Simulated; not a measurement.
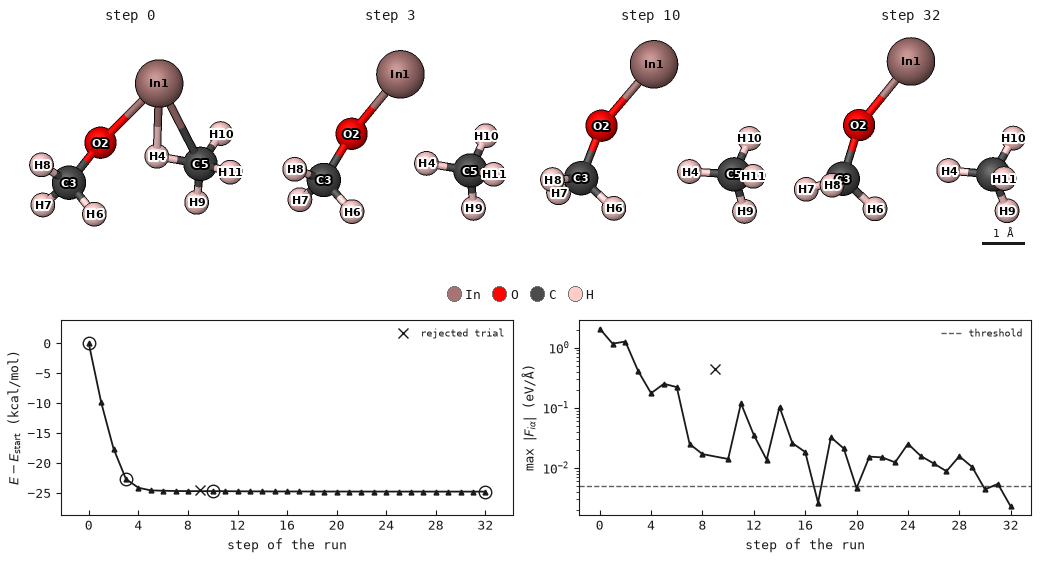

Frames of a relaxation of C2H7InO (started from a transition state, displaced along its imaginary mode), marked on the history of the run. Style: ball-and-stick. Shown at a tilt.

The calculation used RKS PBE0-D4/def2-TZVP. Settings: force threshold 0.005 eV/Å; at most 200 steps.

**What happens along the run?**

Over 31 accepted moves (32 points after the start) the energy falls by 24.7 kcal/mol. The largest force component goes from 2.1 to 0.0023 eV/Å. The line search rejected the trial step at point 9 of the run, counted from 0. The forces were under the threshold at step 17 (counted from 0), but the run went on from there. The atom that moves furthest after the best rigid fit is In1 (0.87 Å). By element the largest moves are In 0.87 Å, O 0.85 Å, H 0.78 Å, C 0.43 Å. Among the contacts that change: O2–H4 1.452 → 2.813 Å, In1–H4 2.135 → 3.245 Å, In1–C5 2.648 → 3.726 Å, In1–O2 2.191 → 2.008 Å. Bonds break, among them: In1–C5 (2.65 → 3.73 Å), In1–H4 (2.14 → 3.24 Å). Bond angles that change, for instance: In1–O2–C3 130.1° → 152.0°, H4–C5–H9 101.1° → 109.5°, H4–C5–H10 117.7° → 109.9°. The run took 51 s on 8 threads of Arm Neoverse V1, on a shared host. From step 0 to 3: In1 moves most (0.55 Å), energy −22.7 kcal/mol. From step 3 to 10: O2 moves most (0.46 Å), energy −2.02 kcal/mol. From step 10 to 32: H8 moves most (0.53 Å), energy −0.08 kcal/mol.

```csv
step,"E − E(0), kcal/mol","largest force component, eV/Å",note
0,0.00,2.0725,
1,-9.85,1.1668,
2,-17.60,1.2618,
3,-22.65,0.4053,
4,-24.09,0.1744,
5,-24.54,0.2508,
6,-24.60,0.2202,
7,-24.64,0.0250,
8,-24.66,0.0169,
9,-24.41,0.4467,rejected
10,-24.67,0.0140,
11,-24.67,0.1183,
12,-24.69,0.0352,
13,-24.70,0.0136,
15,-24.72,0.0258,
16,-24.72,0.0184,
17,-24.72,0.0026,
18,-24.73,0.0323,
19,-24.73,0.0210,
20,-24.73,0.0046,
22,-24.74,0.0149,
23,-24.74,0.0123,
24,-24.74,0.0251,
25,-24.74,0.0158,
26,-24.74,0.0119,
27,-24.74,0.0088,
29,-24.75,0.0103,
30,-24.75,0.0044,
31,-24.75,0.0054,
32,-24.75,0.0023,
```
